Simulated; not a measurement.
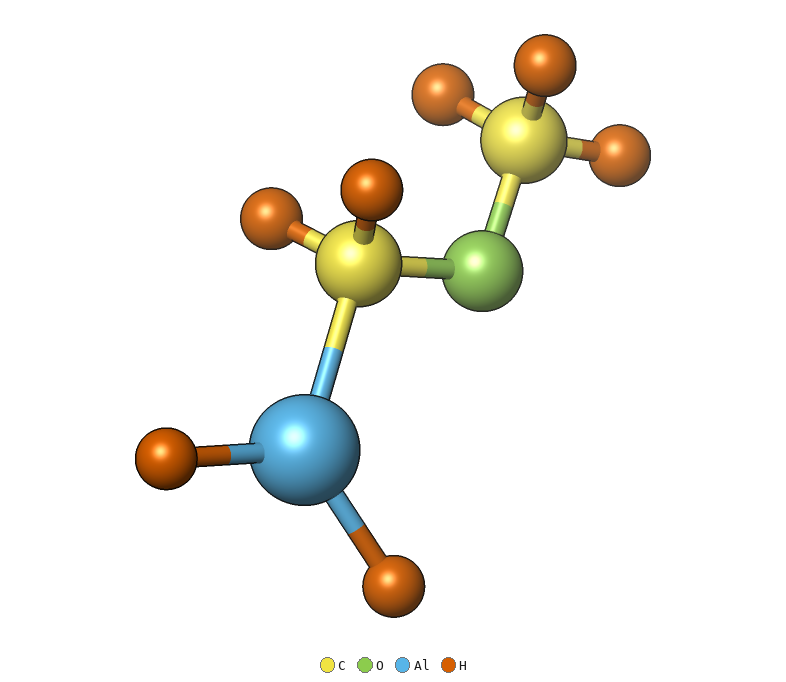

**What is the molecular formula?**

C2H7AlO, 11 atoms: 2 carbon, 7 hydrogen, 1 aluminium and 1 oxygen.

**How many sets of symmetry-equivalent atoms are there?**

9: 1 C, 1 O, 1 C, 1 Al, 2 H, 1 H, 2 H, 1 H, 1 H.

**Write the SMILES.**

CO[CH2][AlH2]

**Name functional groups in it.**

Among them: ether.

**What is the point group of this geometry?**

Cs.

More results for the same structure follow; atom numbers are the same in all pictures, views and colours differ. The geometry was computed by an optimisation with PBE0-D4/def2-TZVP.

Shape

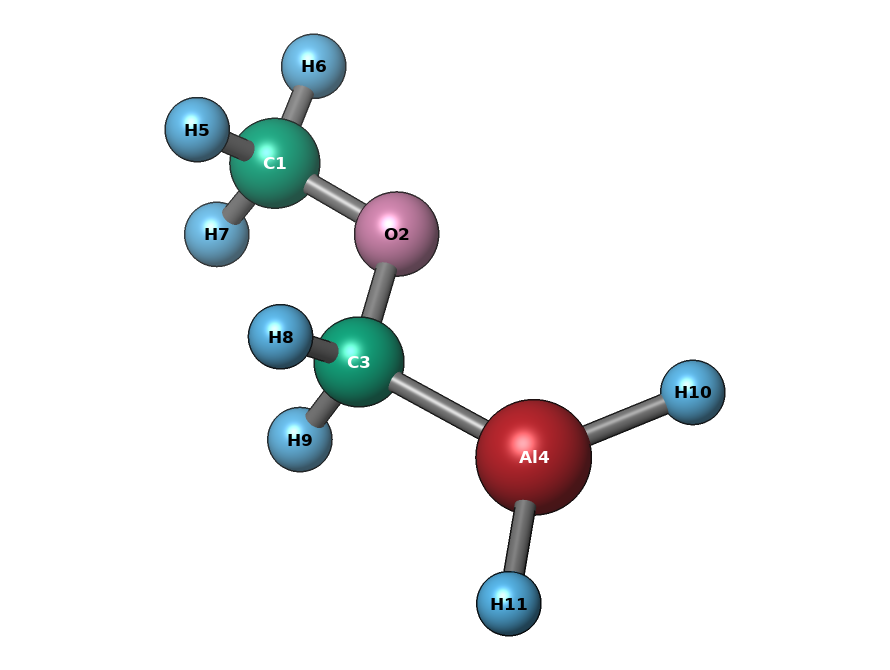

What are the angles O2–C1–H6, O2–C1–H5, C1–O2–C3, O2–C3–Al4, O2–C3–H8, Al4–C3–H8, C3–Al4–H10, C3–Al4–H11?

```csv
angle,degrees
O2–C1–H6,107.8
O2–C1–H5,111.4
C1–O2–C3,112.8
O2–C3–Al4,111.2
O2–C3–H8,110.7
Al4–C3–H8,109.7
C3–Al4–H10,122.0
C3–Al4–H11,117.2
```

Dipole moment

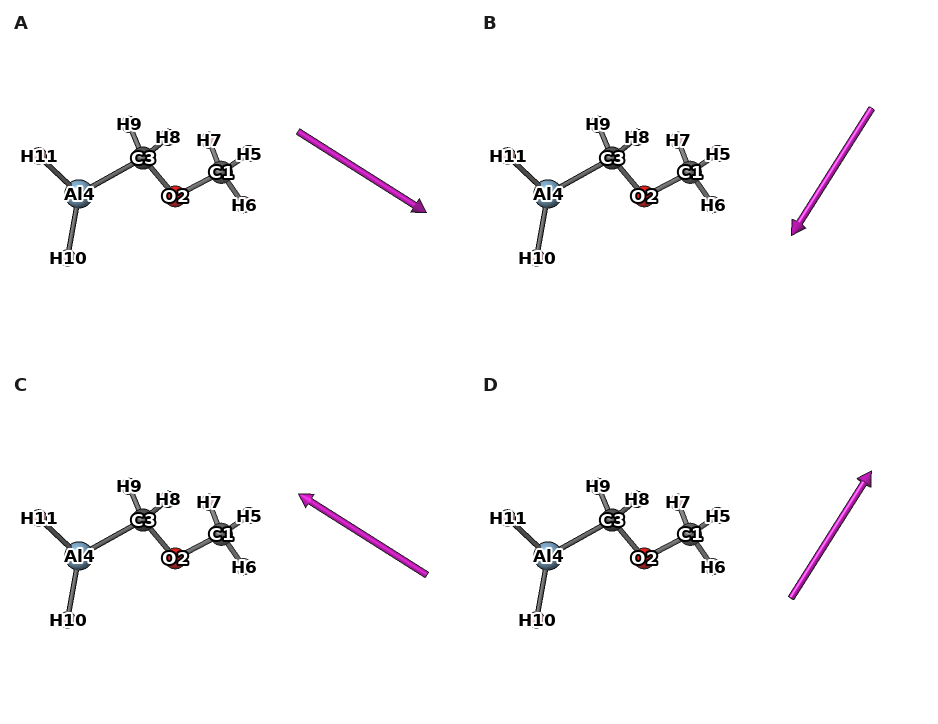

The same molecule four times, each with an arrow. Method: RKS PBE-D4/def2-TZVPP.

**Which arrow points along the dipole moment, from the negative to the positive end?**

D. The dipole moment is 1.32 D; it points from the side of H10 to the side of H5, H7 (the outermost atoms at the two ends).

Vibrations

Harmonic vibrations computed with RKS PBE0-D4/def2-TZVP at a stationary point of the same level.

**List the wavenumbers.**

27 modes: 92, 112, 152, 235, 365, 480, 482, 667, 709, 783, 982, 1174, 1174, 1195, 1229, 1279, 1449, 1471, 1476, 1500, 1909, 1935, 2926, 2948, 2983, 3034, 3127 cm⁻¹.

Charges

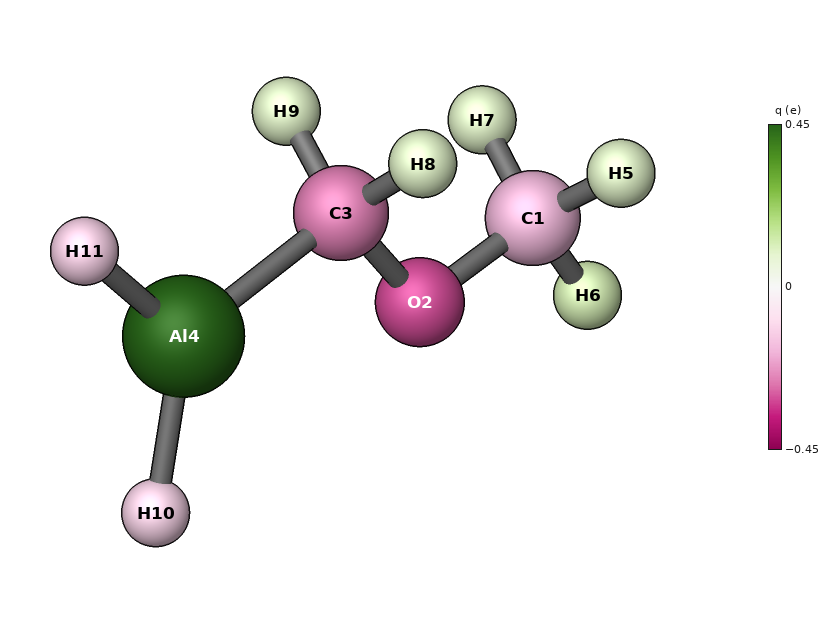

Atoms are coloured by their Mulliken charges. Properties computed with RKS ωB97M-V/def2-TZVPP.

Give the Mulliken charges atom by atom.

```json
{"atom": "C1", "value (e)": "−0.17"}
{"atom": "O2", "value (e)": "−0.31"}
{"atom": "C3", "value (e)": "−0.25"}
{"atom": "Al4", "value (e)": "0.44"}
{"atom": "H5", "value (e)": "0.10"}
{"atom": "H6", "value (e)": "0.12"}
{"atom": "H7", "value (e)": "0.10"}
{"atom": "H8", "value (e)": "0.10"}
{"atom": "H9", "value (e)": "0.10"}
{"atom": "H10", "value (e)": "−0.11"}
{"atom": "H11", "value (e)": "−0.12"}
```

Mulliken values depend strongly on the basis set and can even reverse the polarity of a bond.

Wall times with 11 atoms in the input: PBE-D4/def2-TZVPP single point, 3.4 s; wB97M-V/def2-TZVPP single point, 17 s; PBE0-D4/def2-TZVP relaxation, 31 s; PBE0-D4/def2-TZVP vibrational analysis, 3.2 min. They ran on 2 threads of Arm Neoverse V1. Launch command: `dft run in.yaml --threads 2 --pin off --events-out ev --progress --plain --max-ram 4352MiB`. This isn't a like-for-like benchmark. The hosts were shared with other jobs. The program was a development build.
